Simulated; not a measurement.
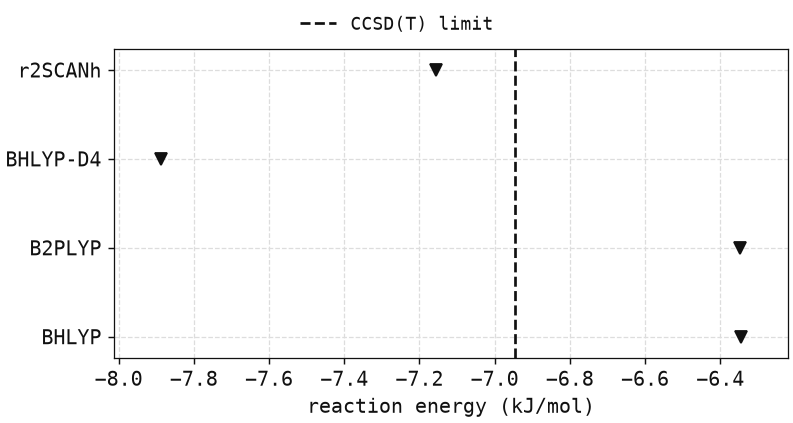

Electronic reaction energy of GeClF ([F][Ge][Cl]) [singlet] + HBr (Br) → GeBrF ([F][Ge][Br]) [singlet] + HCl (Cl) (SMILES in brackets) at several levels (functionals in def2-TZVPP unless a basis is named), isolated molecules at PBE0-D4 triple-zeta geometries, minima by their frequencies, no zero-point or thermal terms. The line is frozen-core CCSD(T) at the basis limit (MP2 extrapolated from triple and quadruple zeta, plus CCSD(T) less MP2 in a smaller set). B2PLYP holds a correlation term that converges slowly with the basis, so part of the distance to the limit is basis error. No dispersion term is added to r2SCANh, B2PLYP and BHLYP.

What do zero-point energy and temperature add?

Zero-point change 1.1 kJ/mol; at 298.15 K and 1 bar the CCSD(T) limit plus thermal terms gives an enthalpy of reaction of −5.4 and a free energy of −5.4 kJ/mol (harmonic PBE0-D4 modes, ideal gas).

What range do the values span, the line included?

From −7.9 kJ/mol (BHLYP-D4) to −6.3 kJ/mol (BHLYP).

Note: no scalar relativity up to krypton; outer-core shells are correlated without core-valence functions, which makes the correlated values less sure.
